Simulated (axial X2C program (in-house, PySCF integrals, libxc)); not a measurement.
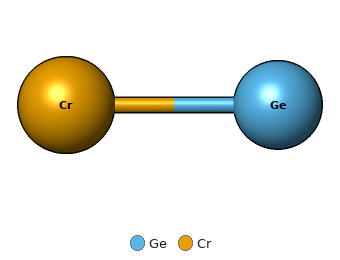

**Figure 1.** The molecule at the reference distance of 2.500 Å.

Relativistic diatomic calculation for GeCr

System: GeCr, single determinant with Ω = 3.
Method: PBE0, two-component X2C with atomic mean-field Coulomb and Gaunt terms, Ge dyall-cv3z, Cr dyall-cv3z (cores contracted) (axial X2C program (in-house, PySCF integrals, libxc)).

### Results in brief

| quantity | value |
| --- | --- |
| outcome | converged |
| bond length rₑ | 2.494 Å |
| ωₑ | 215.8 cm⁻¹ |
| energy at the minimum | −3148.25264 hartree |
| depth below the fragments | 1.37 eV |
| hardware | 1 thread of Arm Neoverse V2, 240 GiB of memory available, shared host |
| wall time | 6.8 s |
| peak memory | 0.69 GiB |

### Remarks

To bear in mind: 5 of the 10 points asked for were kept.

### Input file
```
{"zs": [32, 24], "q": 0, "bas": ["dyall-cv3z", "dyall-cv3z"], "levels": ["PBE0", "HF", "M06"], "cc": true, "r0": 2.43, "thr": -1.0, "nmax": 90, "npts": 10, "nst": 2, "ntry": 6}
```

The line is the task of a batch: nuclear charges, charge, bases, the levels to run, a first guess of the distance and further settings. This report covers PBE0 with spin-orbit coupling. The log is that of the reference distance 2.5 Å, started from orbitals converged before.

Launched within a batch (the task file carries these settings):
```bash
python <driver script> task.json out
```

### The program's output
```
two-component X2C + atomic mean field  PBE0
basis functions 216  fitting functions 1224  grid points 5803
iter        total energy     max residual
   1      -3148.252639814     1.78e-05
   2      -3148.252639820     8.61e-06
converged
one-electron -4692.55732606  Coulomb 1511.62461445  exact exchange -31.61570830  xc functional -97.28494233  nuclear repulsion 162.56323919  atomic mean-field constant -0.98251677
```

### The points of the curve

```tsv
R (Å)	E (hartree)	dipole (D; origin at the first atom, positive when the second is positive)	highest filled (eV)	lowest empty (eV)
2.350	−3148.250214	2.66	−5.01	−3.07
2.425	−3148.252141	2.62	−4.99	−3.04
2.500	−3148.252640	2.56	−4.98	−3.03
2.587	−3148.251903	2.48	−4.97	−3.02
2.675	−3148.250162	2.38	−4.97	−3.01
```

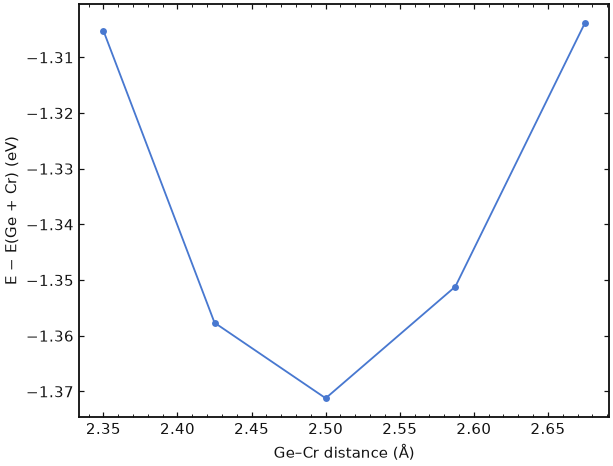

**Figure 2.** Energy at 5 bond lengths, for one set of occupations held fixed; the line joins the points. A polynomial of degree 3 through 5 points gives rₑ = 2.494 Å, ωₑ = 215.8 cm⁻¹ and Bₑ = 0.08884 cm⁻¹. The minimum lies 1.37 eV below Ge + Cr, each computed as one determinant at the same level.

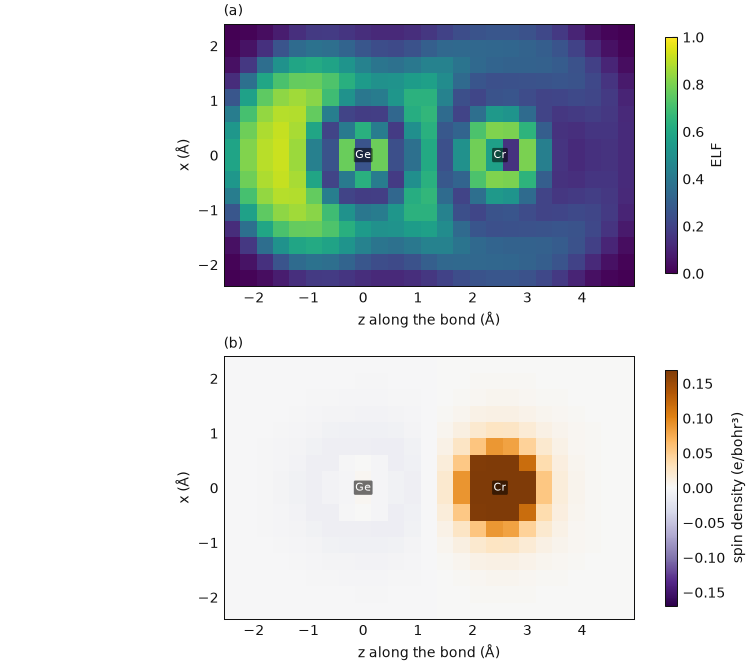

**Figure 3.** (a) electron localisation function; (b) spin density, in a plane that holds the axis, at 2.50 Å, on points 0.3 Å apart (one half computed, the other mirrored); the structure near the nuclei is finer than these points.

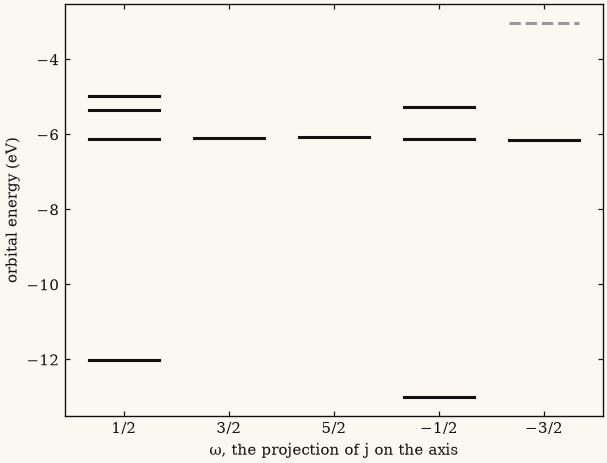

**Figure 4.** Orbital energies near the frontier at 2.50 Å, filled (solid) and empty (dashed). The highest filled spinor (1/2; 84 % Ge p, 8 % Cr d) lies at −4.98 eV, the lowest empty one (−3/2; 82 % Ge p, 9 % Cr p) at −3.03 eV.
